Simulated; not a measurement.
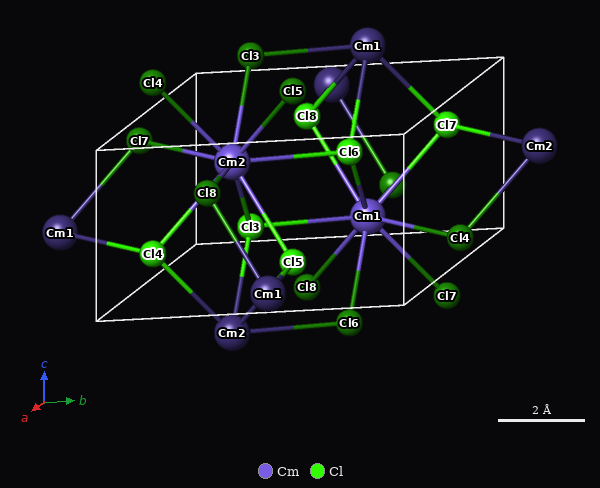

Fig. 1: The structure as given in the input (ball-and-stick view of the cell of the calculation, seen slightly off an axis; neighbours outside the cell are drawn fainter; atoms are numbered from 1 in the order of the input). Near neighbours in the crystal (not all of them lie inside the picture): Cm has 9 Cl at 2.84 to 2.90 Å; Cl has 3 Cm at 2.84 to 2.90 Å.

## Geometry relaxation, with input and output: CmCl3 (part 1 of 2)

CmCl3 (P6₃/m, 8 atoms in the cell), computed with DFT LDA+U, scalar-relativistic, plane waves, PAW, Ueff = 4 eV on Cm f, spin-polarised.

It belongs to a series of runs on one base structure; here: volume × 1.04. Figures and captions count atoms from 1; the log counts them from 0 in places.

Input file:
```yaml
crystal:
  lattice:
    - [7.3463463584, -1.0e-10, 0.0]
    - [-3.6731731791, 6.3621225714, 0.0]
    - [0.0, 0.0, 4.1449796837]
  atoms:
    - { symbol: Cm, position: [0.3333333333, 0.6666666667, 0.25], spin: 7.42 }
    - { symbol: Cm, position: [0.6666666667, 0.3333333333, 0.75], spin: 7.42 }
    - { symbol: Cl, position: [0.3887282022, 0.3031255309, 0.25] }
    - { symbol: Cl, position: [0.6968744691, 0.0856026713, 0.25] }
    - { symbol: Cl, position: [0.9143973287, 0.6112717978, 0.25] }
    - { symbol: Cl, position: [0.6112717978, 0.6968744691, 0.75] }
    - { symbol: Cl, position: [0.3031255309, 0.9143973287, 0.75] }
    - { symbol: Cl, position: [0.0856026713, 0.3887282022, 0.75] }
basis:
  ecutwfc: 420
  ecutrho_ratio: 4
kpoints:
  mp_grid: { grid: [4, 4, 6] }
hamiltonian:
  xc: lda
  hubbard:
    sites:
      - { species: Cm, l: f, u_eff: 4.0, starting_ns: start.occupation_matrices }
    ns_hold: { iters: 6 }
scf:
  occupations: { method: gaussian, width: 0.05 }
  lower_state_search: "off"
output:
  forces: true
  stress: true
  eigenvalues: true
  populations: true
magnetization:
  spin_polarized: true
relax:
  f_tol: 0.01
  max_steps: 40
  cell: { stress_tol: 0.1, fix: [volume] }
```

Machine: 8 threads of Arm Neoverse V1, 24 GiB of memory available, shared host.

Launched with:
```bash
dft run input.yaml --threads 8 --pin off --max-ram 12288MiB --backend cpu --events-out ev --progress --plain --runs-dir out
```

Output:
```
Cm: projections on atomic orbitals take those of the free atom [Xe 4f14 5d10] 5f7 6s2 6p6 6d1 7s2, of charge +0.00 (hamiltonian.pseudopotentials.projection_atoms); the dataset's partial waves leave at most 1.5e-4 of an orbital's norm unspanned inside its sphere
Cl: projections on atomic orbitals take those of the free atom [Ne] 3s2 3p5, of charge +0.00 (hamiltonian.pseudopotentials.projection_atoms); the dataset's partial waves leave at most 2.1e-7 of an orbital's norm unspanned inside its sphere
hamiltonian.hubbard.sites[].starting_ns: atoms 0, 1 take their starting occupation matrices from start.occupation_matrices, whose run converged (SHA-256 )
Engine: dft, aarch64-unknown-linux-gnu
Pseudopotentials: kind: paw
Pseudopotential: Cm, paw, valence charge 18, recommended cutoff 420 eV (normal), Cm.paw
Pseudopotential: Cl, paw, valence charge 7, recommended cutoff 420 eV (normal), Cl.paw
Functional definition: SPW92
  exchange = slater_x
  correlation = pw_c
Crystal: 8 atoms, lattice volume = 193.730 Å³
Basis set: ecut = 420 eV, 3805 PW (Γ)
Bands: 56, of which v1, the nominal top of the filled ones, is band 39 counted from 1 (38 counted from 0)
Symmetry: 12 space group operations
Space group: P63/m (ITA 176), of the structure as read, at distance tolerance 5.8e-5 Å
Magnetic group: BNS 176.143 (UNI 1373), of the structure as read, at distance tolerance 5.8e-5 Å
k-points: 16 of 96
Non-local potential: Cm, projectors of the file, l = 0: 3, l = 1: 2, l = 2: 2, l = 3: 3
Non-local potential: Cl, projectors of the file, l = 0: 2, l = 1: 2, l = 2: 2
PAW form: soft (Blöchl's): semilocal exchange-correlation on the pseudo side does not see the compensation charge
PAW frozen core: Cm, regenerated for the run's functional, and the local potential with it (the file was generated under x = pbe(κ = 0.804, μ = 0.2195149727645171), c = pbe(β = 0.06672455060314922))
PAW frozen core: Cl, regenerated for the run's functional, and the local potential with it (the file was generated under x = pbe(κ = 0.804, μ = 0.2195149727645171), c = pbe(β = 0.06672455060314922))
PAW one-centre angular grid: Cm, 590 points (default); XC on 64 Gauss nodes
PAW one-centre angular grid: Cl, 110 points (default); XC on 64 Gauss nodes
Initial density: superposition of atomic densities (chi_scale 0.1, normalization cell, long waves kept (reshape's long-wave potential 0.17 eV rms))
Starting moments: Σ|m| = 14.84 μB on 2 of 8 sites
Initial wavefunctions: pseudopotential atomic-orbital guess
Functional: x = slater, c = lda
SCF iter   1: F=—  HF=-37867.471470 eV  |F-HF|=—  |Δ(HF+E_count)|=         —  Δρ=3.92e-1 (↑1.32e-1 ↓3.92e-1)  dr2=8.67e2  dr2_m=3.67e1  M=2.588 μB ∫|m|=2.593 μB  β_m=0.30  ethr=3.10e-3  ⟨swp⟩=8.1  Hψ=7318  notcnv=0
preconditioner: auto → Kerker (q_TF=auto, 2.344 Å⁻¹)  [metal: Δε(μ)=0.008 eV  Ē_g=9.706 eV  σ=0.050 eV  W_gap=0.09  n_scr=44 (ndim 8)  ℏωp=22.0 eV  f_vac=0.077  D(μ)=9.70/eV (n_scr^D=74)]
spin=Collinear: Kerker preconditioning applied to the charge; magnetization (m = ρ↑ − ρ↓) channel mixes plain (no charge-response kernel on spin).
SCF iter   2: F=—  HF=-37855.782542 eV  |F-HF|=—  |Δ(HF+E_count)|=    1.17e1  Δρ=1.81e-1 (↑3.45e-2 ↓1.81e-1)  dr2=4.83e1  dr2_m=1.75e1  M=14.000 μB ∫|m|=14.139 μB  β_m=1.00  ethr=3.10e-3  ⟨swp⟩=7.1  Hψ=6454  notcnv=0  defer=227
preconditioner: auto → Resta (q_TF=auto, 2.344 Å⁻¹)  ε∞=4.0  [insulator: Δε(μ)=1.808 eV  Ē_g=13.360 eV  σ=0.050 eV  W_gap=1.00  n_scr=44 (ndim 8)  ℏωp=22.9 eV  f_vac=0.053  D(μ)=0.00/eV (n_scr^D=0)  ε∞_Penn≈4.0]
spin=Collinear: Resta preconditioning applied to the charge; magnetization (m = ρ↑ − ρ↓) channel mixes plain (no charge-response kernel on spin).
SCF iter   3: F=—  HF=-37837.346915 eV  |F-HF|=—  |Δ(HF+E_count)|=    1.84e1  Δρ=7.13e-2 (↑3.38e-2 ↓7.13e-2)  dr2=1.85e1  dr2_m=6.99e-1  M=14.000 μB ∫|m|=14.319 μB  β_m=1.00  ethr=3.10e-3  ⟨swp⟩=5.2  Hψ=5201  notcnv=0  defer=136
SCF iter   4: F=—  HF=-37838.077371 eV  |F-HF|=—  |Δ(HF+E_count)|=   7.30e-1  Δρ=2.23e-2 (↑1.01e-2 ↓2.23e-2)  dr2=8.48e-1  dr2_m=3.53e-1  M=14.000 μB ∫|m|=14.333 μB  β_m=0.30  ethr=3.10e-3  ⟨swp⟩=3.7  Hψ=4888  notcnv=0  defer=128
Mixer restart at iter 4: flushing history
spin-set hold released at iteration 4 (site moments contracting): the magnetisation degrees of freedom join the quasi-Newton model from the next iteration; the mixer history was flushed
SCF iter   5: F=—  HF=-37842.192445 eV  |F-HF|=—  |Δ(HF+E_count)|=    4.12e0  Δρ=1.41e-2 (↑7.44e-3 ↓1.41e-2)  dr2=3.34e-1  dr2_m=1.54e-1  M=14.000 μB ∫|m|=14.294 μB  β_m=0.63  ethr=1.09e-3  ⟨swp⟩=1.9  Hψ=2916  notcnv=0  defer=125
SCF iter   6: F=—  HF=-37844.569850 eV  |F-HF|=—  |Δ(HF+E_count)|=    2.38e0  Δρ=1.96e-3 (↑1.06e-3 ↓1.96e-3)  dr2=1.64e-2  dr2_m=6.85e-4  M=14.000 μB ∫|m|=14.228 μB  β_m=0.59  ethr=4.28e-4  ⟨swp⟩=3.2  Hψ=3700  notcnv=0  defer=125
SCF iter   7: F=—  HF=-37844.567148 eV  |F-HF|=—  |Δ(HF+E_count)|=   2.70e-3  Δρ=8.50e-4 (↑5.73e-4 ↓8.50e-4)  dr2=2.79e-3  dr2_m=4.62e-4  M=14.000 μB ∫|m|=14.221 μB  β_m=0.59  ethr=2.10e-5  ⟨swp⟩=2.4  Hψ=3306  notcnv=0  defer=120
Mixer restart at iter 7: flushing history
SCF iter   8: F=—  HF=-37844.567634 eV  |F-HF|=—  |Δ(HF+E_count)|=         —  Δρ=2.33e-4 (↑2.33e-4 ↓2.12e-4)  dr2=6.69e-4  dr2_m=2.57e-5  M=14.000 μB ∫|m|=14.216 μB  β_m=0.59  ethr=3.58e-6  ⟨swp⟩=1.8  Hψ=2358  notcnv=0  defer=120
SCF iter   9: F=—  HF=-37844.567825 eV  |F-HF|=—  |Δ(HF+E_count)|=   1.91e-4  Δρ=1.34e-4 (↑1.34e-4 ↓1.21e-4)  dr2=3.06e-4  dr2_m=5.06e-6  M=14.000 μB ∫|m|=14.215 μB  β_m=0.79  ethr=8.58e-7  ⟨swp⟩=1.0  Hψ=1670  notcnv=0  defer=120
SCF iter  10: F=—  HF=-37844.567973 eV  |F-HF|=—  |Δ(HF+E_count)|=   1.47e-4  Δρ=2.63e-5 (↑2.63e-5 ↓2.38e-5)  dr2=1.30e-5  dr2_m=1.95e-7  M=14.000 μB ∫|m|=14.213 μB  β_m=0.90  ethr=3.92e-7  ⟨swp⟩=2.1  Hψ=2237  notcnv=0  defer=120
SCF iter  11: F=—  HF=-37844.567773 eV  |F-HF|=—  |Δ(HF+E_count)|=   2.00e-4  Δρ=9.05e-6 (↑9.05e-6 ↓7.19e-6)  dr2=7.49e-7  dr2_m=1.08e-8  M=14.000 μB ∫|m|=14.213 μB  β_m=0.90  ethr=1.66e-8  ⟨swp⟩=2.4  Hψ=2656  notcnv=0  defer=120
iter 12 did not close the SCF: its close was put off until two iterations running show no level that it waits for move by more than its bar (scf_convergence_deferred on its scf_iter line)
SCF iter  12: F=-37844.567773 eV  HF=-37844.567773 eV  |F-HF|=1.56e-9  |Δ(HF+E_count)|=   2.06e-7  Δρ=2.75e-6 (↑2.09e-6 ↓2.75e-6)  dr2=6.38e-8  dr2_m=5.30e-10  M=14.000 μB ∫|m|=14.213 μB  β_m=0.95  ethr=1.28e-10  ⟨swp⟩=11.9  Hψ=8022  notcnv=0
iter 13 did not close the SCF: its close was put off until two iterations running show no level that it waits for move by more than its bar (scf_convergence_deferred on its scf_iter line)
SCF iter  13: F=-37844.567773 eV  HF=-37844.567773 eV  |F-HF|=9.64e-9  |Δ(HF+E_count)|=   2.65e-8  Δρ=2.06e-6 (↑2.06e-6 ↓8.17e-7)  dr2=1.60e-8  dr2_m=1.00e-9  M=14.000 μB ∫|m|=14.213 μB  β_m=0.90  ethr=8.18e-11  ⟨swp⟩=2.0  Hψ=5540  notcnv=0
SCF iter  14: F=-37844.567773 eV  HF=-37844.567773 eV  |F-HF|=7.28e-11  |Δ(HF+E_count)|=   1.54e-9  Δρ=3.74e-7 (↑3.74e-7 ↓2.64e-7)  dr2=8.86e-10  dr2_m=3.76e-11  M=14.000 μB ∫|m|=14.213 μB  ethr=2.05e-11  ⟨swp⟩=1.2  Hψ=4759  notcnv=0
SCF 1 converged in 14 iterations: F = -37844.567773 eV  dr2 = 8.86e-10
  greatest PAW one-centre occupation: 0.994 electrons in one spin orbital (limit 2), on the Cm atom at site 1 (counted from 0), in its partial waves of l = 0
relax step   1: F+E_penalty+E_count = -37844.56777324 eV  Δ(F+E_penalty+E_count) = +0.000e0 eV  max|allowed force component| = 9.282e-2 eV/Å  Δτ_max = 0.0000 Å  P = -2.162 GPa  Ω = 193.730 Å³  fix = [volume]  reactions: volume -2.162 GPa  (14 SCF iters, dr2 threshold 1.00e-7 eV, accepted)
Basis set: ecut = 420 eV, 3781 PW (Γ)
Initial density: handed on by an earlier stage of this run
Starting moments: Σ|m| = 14.84 μB on 2 of 8 sites; this step starts from the density that it was given
Initial wavefunctions: those handed on with the density
iter 1 solved again at ethr=6.81e-6 eV; its pass at ethr=3.10e-3 eV (dr2=5.31e-3 eV) is discarded
SCF iter   1: F=—  HF=-37844.571309 eV  |F-HF|=—  |Δ(HF+E_count)|=         —  Δρ=8.23e-4 (↑8.23e-4 ↓7.40e-4)  dr2=5.31e-3  dr2_m=1.07e-4  M=14.000 μB ∫|m|=14.208 μB  β_m=0.30  ethr=6.81e-6  ⟨swp⟩=2.8  Hψ=7597  notcnv=0
preconditioner: auto → Resta (q_TF=auto, 2.344 Å⁻¹)  ε∞=4.5  [insulator: Δε(μ)=4.084 eV  Ē_g=12.232 eV  σ=0.050 eV  W_gap=1.00  n_scr=44 (ndim 8)  ℏωp=22.9 eV  f_vac=0.098  D(μ)=0.00/eV (n_scr^D=0)  ε∞_Penn≈4.5]
spin=Collinear: Resta preconditioning applied to the charge; magnetization (m = ρ↑ − ρ↓) channel mixes plain (no charge-response kernel on spin).
SCF iter   2: F=—  HF=-37844.570604 eV  |F-HF|=—  |Δ(HF+E_count)|=   7.04e-4  Δρ=5.63e-4 (↑5.63e-4 ↓5.09e-4)  dr2=2.33e-3  dr2_m=5.76e-5  M=14.000 μB ∫|m|=14.207 μB  β_m=0.59  ethr=6.81e-6  ⟨swp⟩=1.2  Hψ=2016  notcnv=0
SCF iter   3: F=—  HF=-37844.569847 eV  |F-HF|=—  |Δ(HF+E_count)|=   7.57e-4  Δρ=9.25e-5 (↑9.25e-5 ↓9.10e-5)  dr2=1.08e-4  dr2_m=1.43e-6  M=14.000 μB ∫|m|=14.207 μB  β_m=0.72  ethr=2.99e-6  ⟨swp⟩=2.0  Hψ=2606  notcnv=0
SCF iter   4: F=—  HF=-37844.569600 eV  |F-HF|=—  |Δ(HF+E_count)|=   2.48e-4  Δρ=3.09e-5 (↑3.03e-5 ↓3.09e-5)  dr2=1.14e-5  dr2_m=3.78e-8  M=14.000 μB ∫|m|=14.207 μB  β_m=0.83  ethr=1.39e-7  ⟨swp⟩=2.0  Hψ=2692  notcnv=0
SCF iter   5: F=—  HF=-37844.569600 eV  |F-HF|=—  |Δ(HF+E_count)|=   2.72e-7  Δρ=1.52e-5 (↑1.52e-5 ↓1.01e-5)  dr2=1.99e-6  dr2_m=3.73e-8  M=14.000 μB ∫|m|=14.207 μB  β_m=0.85  ethr=1.47e-8  ⟨swp⟩=2.4  Hψ=2884  notcnv=0
SCF iter   6: F=—  HF=-37844.569600 eV  |F-HF|=—  |Δ(HF+E_count)|=   6.11e-7  Δρ=5.21e-6 (↑5.21e-6 ↓4.13e-6)  dr2=3.59e-7  dr2_m=4.40e-9  M=14.000 μB ∫|m|=14.207 μB  β_m=0.91  ethr=2.55e-9  ⟨swp⟩=2.2  Hψ=2965  notcnv=0
SCF iter   7: F=—  HF=-37844.569601 eV  |F-HF|=—  |Δ(HF+E_count)|=   1.65e-7  Δρ=1.73e-6 (↑1.73e-6 ↓1.21e-6)  dr2=1.84e-8  dr2_m=4.92e-10  M=14.000 μB ∫|m|=14.207 μB  β_m=0.91  ethr=4.60e-10  ⟨swp⟩=2.1  Hψ=5358  notcnv=0
Mixer restart at iter 7: flushing history
SCF iter   8: F=—  HF=-37844.569601 eV  |F-HF|=—  |Δ(HF+E_count)|=         —  Δρ=1.63e-6 (↑1.63e-6 ↓1.14e-6)  dr2=1.58e-8  dr2_m=3.48e-10  M=14.000 μB ∫|m|=14.207 μB  β_m=0.91  ethr=2.36e-11  ⟨swp⟩=1.0  Hψ=1792  notcnv=0
SCF iter   9: F=-37844.569606 eV  HF=-37844.569606 eV  |F-HF|=5.11e-8  |Δ(HF+E_count)|=   4.92e-6  Δρ=2.35e-6 (↑9.54e-7 ↓2.35e-6)  dr2=1.54e-8  dr2_m=4.06e-9  M=14.000 μB ∫|m|=14.207 μB  ethr=2.03e-11  ⟨swp⟩=2.9  Hψ=3685  notcnv=0
SCF 2 converged in 9 iterations: F = -37844.569606 eV  dr2 = 1.54e-8
relax step   2: F+E_penalty+E_count = -37844.56960617 eV  Δ(F+E_penalty+E_count) = -1.833e-3 eV  max|allowed force component| = 7.840e-2 eV/Å  Δτ_max = 0.0322 Å  P = -1.356 GPa  Ω = 193.730 Å³  fix = [volume]  reactions: volume -1.356 GPa  (9 SCF iters, dr2 threshold 5.39e-7 eV, accepted)
iter 1 solved again at ethr=1.53e-6 eV; its pass at ethr=3.10e-3 eV (dr2=1.19e-3 eV) is discarded
SCF iter   1: F=—  HF=-37844.573498 eV  |F-HF|=—  |Δ(HF+E_count)|=         —  Δρ=3.62e-4 (↑3.62e-4 ↓3.23e-4)  dr2=1.18e-3  dr2_m=5.89e-6  M=14.000 μB ∫|m|=14.209 μB  β_m=0.30  ethr=1.53e-6  ⟨swp⟩=2.8  Hψ=7247  notcnv=0
preconditioner: auto → Resta (q_TF=auto, 2.344 Å⁻¹)  ε∞=4.5  [insulator: Δε(μ)=4.063 eV  Ē_g=12.217 eV  σ=0.050 eV  W_gap=1.00  n_scr=44 (ndim 8)  ℏωp=22.9 eV  f_vac=0.094  D(μ)=0.00/eV (n_scr^D=0)  ε∞_Penn≈4.5]
spin=Collinear: Resta preconditioning applied to the charge; magnetization (m = ρ↑ − ρ↓) channel mixes plain (no charge-response kernel on spin).
SCF iter   2: F=—  HF=-37844.573510 eV  |F-HF|=—  |Δ(HF+E_count)|=   1.23e-5  Δρ=2.51e-4 (↑2.51e-4 ↓2.21e-4)  dr2=5.36e-4  dr2_m=3.40e-6  M=14.000 μB ∫|m|=14.209 μB  β_m=0.60  ethr=1.51e-6  ⟨swp⟩=1.2  Hψ=1882  notcnv=0
SCF iter   3: F=—  HF=-37844.573350 eV  |F-HF|=—  |Δ(HF+E_count)|=   1.60e-4  Δρ=4.10e-5 (↑4.02e-5 ↓4.10e-5)  dr2=1.55e-5  dr2_m=4.62e-8  M=14.000 μB ∫|m|=14.209 μB  β_m=0.80  ethr=6.87e-7  ⟨swp⟩=2.0  Hψ=2592  notcnv=0
SCF iter   4: F=—  HF=-37844.573132 eV  |F-HF|=—  |Δ(HF+E_count)|=   2.18e-4  Δρ=1.10e-5 (↑1.10e-5 ↓9.70e-6)  dr2=1.90e-6  dr2_m=7.70e-9  M=14.000 μB ∫|m|=14.209 μB  β_m=0.83  ethr=1.98e-8  ⟨swp⟩=2.0  Hψ=2767  notcnv=0
SCF iter   5: F=—  HF=-37844.573132 eV  |F-HF|=—  |Δ(HF+E_count)|=   4.74e-8  Δρ=6.52e-6 (↑6.52e-6 ↓4.32e-6)  dr2=3.66e-7  dr2_m=6.74e-9  M=14.000 μB ∫|m|=14.209 μB  β_m=0.84  ethr=2.44e-9  ⟨swp⟩=2.0  Hψ=2592  notcnv=0
SCF iter   6: F=—  HF=-37844.573132 eV  |F-HF|=—  |Δ(HF+E_count)|=   8.92e-8  Δρ=1.99e-6 (↑1.99e-6 ↓1.55e-6)  dr2=4.95e-8  dr2_m=5.33e-10  M=14.000 μB ∫|m|=14.209 μB  β_m=0.92  ethr=4.69e-10  ⟨swp⟩=2.2  Hψ=2991  notcnv=0
SCF iter   7: F=—  HF=-37844.573132 eV  |F-HF|=—  |Δ(HF+E_count)|=   3.89e-8  Δρ=6.90e-7 (↑6.90e-7 ↓5.41e-7)  dr2=3.20e-9  dr2_m=5.73e-11  M=14.000 μB ∫|m|=14.209 μB  β_m=0.92  ethr=6.35e-11  ⟨swp⟩=1.5  Hψ=4762  notcnv=0
Mixer restart at iter 7: flushing history
SCF iter   8: F=—  HF=-37844.573133 eV  |F-HF|=—  |Δ(HF+E_count)|=         —  Δρ=6.36e-7 (↑6.36e-7 ↓5.00e-7)  dr2=2.69e-9  dr2_m=3.19e-11  M=14.000 μB ∫|m|=14.209 μB  β_m=0.92  ethr=4.10e-12  ⟨swp⟩=1.0  Hψ=1792  notcnv=0
SCF iter   9: F=-37844.573133 eV  HF=-37844.573133 eV  |F-HF|=5.27e-9  |Δ(HF+E_count)|=   5.44e-7  Δρ=7.91e-7 (↑3.50e-7 ↓7.91e-7)  dr2=1.87e-9  dr2_m=4.55e-10  M=14.000 μB ∫|m|=14.209 μB  ethr=3.45e-12  ⟨swp⟩=2.2  Hψ=3197  notcnv=0
SCF 3 converged in 9 iterations: F = -37844.573133 eV  dr2 = 1.87e-9
relax step   3: F+E_penalty+E_count = -37844.57313305 eV  Δ(F+E_penalty+E_count) = -3.527e-3 eV  max|allowed force component| = 5.164e-3 eV/Å  Δτ_max = 0.0145 Å  P = -1.713 GPa  Ω = 193.730 Å³  energy of the carried Pulay correction = -7.661e-18 eV  fix = [volume]  reactions: volume -1.713 GPa  (9 SCF iters, dr2 threshold 3.84e-7 eV, accepted)
Initial wavefunctions: pseudopotential atomic-orbital guess (no wavefunctions were taken with the density)
iter 1 solved again at ethr=2.24e-8 eV; its pass at ethr=3.10e-3 eV (dr2=1.74e-5 eV) is discarded
SCF iter   1: F=—  HF=-37844.573131 eV  |F-HF|=—  |Δ(HF+E_count)|=         —  Δρ=2.12e-6 (↑2.12e-6 ↓1.88e-6)  dr2=3.20e-9  dr2_m=3.93e-9  M=14.000 μB ∫|m|=14.209 μB  β_m=0.30  ethr=2.24e-8  ⟨swp⟩=4.4  Hψ=13696  notcnv=0
preconditioner: auto → Resta (q_TF=auto, 2.344 Å⁻¹)  ε∞=4.5  [insulator: Δε(μ)=4.064 eV  Ē_g=12.216 eV  σ=0.050 eV  W_gap=1.00  n_scr=44 (ndim 8)  ℏωp=22.9 eV  f_vac=0.094  D(μ)=0.00/eV (n_scr^D=0)  ε∞_Penn≈4.5]
spin=Collinear: Resta preconditioning applied to the charge; magnetization (m = ρ↑ − ρ↓) channel mixes plain (no charge-response kernel on spin).
SCF iter   2: F=—  HF=-37844.573131 eV  |F-HF|=—  |Δ(HF+E_count)|=   3.26e-9  Δρ=1.51e-6 (↑1.51e-6 ↓1.33e-6)  dr2=1.27e-9  dr2_m=2.05e-9  M=14.000 μB ∫|m|=14.209 μB  β_m=0.64  ethr=4.10e-12  ⟨swp⟩=3.0  Hψ=3583  notcnv=0
SCF iter   3: F=—  HF=-37844.573131 eV  |F-HF|=—  |Δ(HF+E_count)|=   5.37e-9  Δρ=1.82e-7 (↑1.43e-7 ↓1.82e-7)  dr2=1.28e-10  dr2_m=2.12e-11  M=14.000 μB ∫|m|=14.209 μB  β_m=0.63  ethr=1.62e-12  ⟨swp⟩=2.1  Hψ=2827  notcnv=0
SCF iter   4: F=—  HF=-37844.573131 eV  |F-HF|=—  |Δ(HF+E_count)|=  7.28e-11  Δρ=7.05e-8 (↑5.31e-8 ↓7.05e-8)  dr2=2.92e-11  dr2_m=2.00e-12  M=14.000 μB ∫|m|=14.209 μB  β_m=0.81  ethr=1.00e-12  ⟨swp⟩=1.0  Hψ=1792  notcnv=0
SCF iter   5: F=—  HF=-37844.573131 eV  |F-HF|=—  |Δ(HF+E_count)|=  2.91e-11  Δρ=2.51e-8 (↑1.94e-8 ↓2.51e-8)  dr2=5.23e-12  dr2_m=2.11e-13  M=14.000 μB ∫|m|=14.209 μB  β_m=0.81  ethr=1.00e-12  ⟨swp⟩=1.0  Hψ=1792  notcnv=0
SCF iter   6: F=—  HF=-37844.573131 eV  |F-HF|=—  |Δ(HF+E_count)|=  7.28e-12  Δρ=1.69e-8 (↑1.05e-8 ↓1.69e-8)  dr2=1.89e-12  dr2_m=1.12e-13  M=14.000 μB ∫|m|=14.209 μB  β_m=0.88  ethr=1.00e-12  ⟨swp⟩=1.0  Hψ=1792  notcnv=0
SCF iter   7: F=—  HF=-37844.573131 eV  |F-HF|=—  |Δ(HF+E_count)|=  1.46e-11  Δρ=6.41e-9 (↑3.53e-9 ↓6.41e-9)  dr2=1.97e-13  dr2_m=1.96e-14  M=14.000 μB ∫|m|=14.209 μB  β_m=0.88  ethr=1.00e-12  ⟨swp⟩=1.2  Hψ=3800  notcnv=0
Mixer restart at iter 7: flushing history
SCF iter   8: F=—  HF=-37844.573131 eV  |F-HF|=—  |Δ(HF+E_count)|=         —  Δρ=8.55e-9 (↑4.82e-9 ↓8.55e-9)  dr2=3.62e-13  dr2_m=3.29e-14  M=14.000 μB ∫|m|=14.209 μB  β_m=0.88  ethr=1.00e-12  ⟨swp⟩=1.0  Hψ=1792  notcnv=0
SCF iter   9: F=-37844.573131 eV  HF=-37844.573131 eV  |F-HF|=9.46e-11  |Δ(HF+E_count)|=   5.37e-9  Δρ=7.48e-8 (↑3.11e-9 ↓7.48e-8)  dr2=1.86e-11  dr2_m=2.60e-12  M=14.000 μB ∫|m|=14.209 μB  ethr=1.00e-12  ⟨swp⟩=2.2  Hψ=2444  notcnv=0
SCF 4 converged in 9 iterations: F = -37844.573131 eV  dr2 = 1.86e-11
relax step   4: F+E_penalty+E_count = -37844.57313127 eV  Δ(F+E_penalty+E_count) = +1.784e-6 eV  max|allowed force component| = 5.163e-3 eV/Å  Δτ_max = 0.0000 Å  P = -1.713 GPa  Ω = 193.730 Å³  fix = [volume]  reactions: volume -1.713 GPa  stress off target by 6.23e-2 GPa on what of the cell is left free  SCF on the basis re-selected at this cell (its energy is not comparable with the rows above)  (9 SCF iters)
```

Timing: the LDA+U fixed-volume relaxation behind this (8 atoms in its input) took 17 s (wall time) on 8 threads of Arm Neoverse V1. The machine was shared, and the program was a development build.
